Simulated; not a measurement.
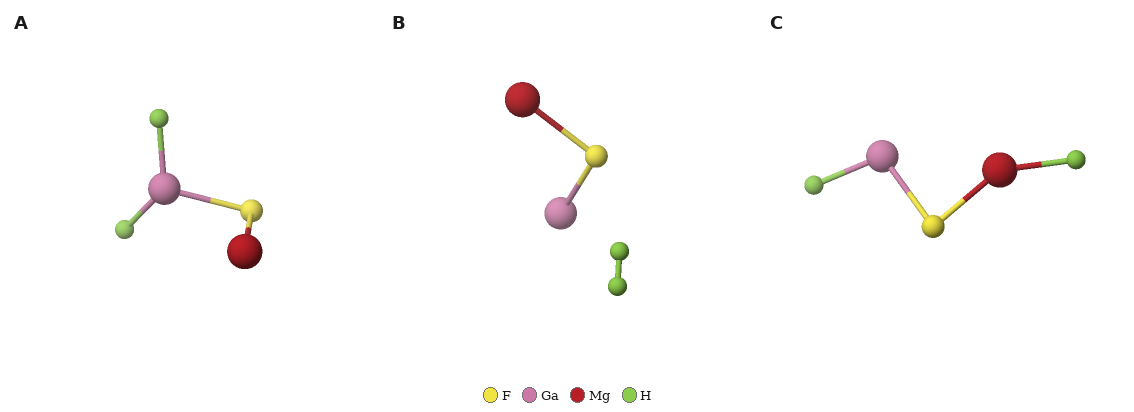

3 stationary structures of one formula. Geometries: PBE-D4/def2-SVP. Electronic energies: PBE-D4/def2-SVP, without zero-point energy. No frequency run is at hand to confirm each as a minimum.

**Rank them by energy, lowest first.**

C is lowest (Cs); A lies 0.248 eV above it (Cs), B lies 0.341 eV above it (C1).

Cost: 3 timed runs behind this (inputs of 5 atoms) needed 13 to 37 s of wall time each, on 2 threads of Arm Neoverse V2. The hosts were shared with other jobs. The program was a development build.
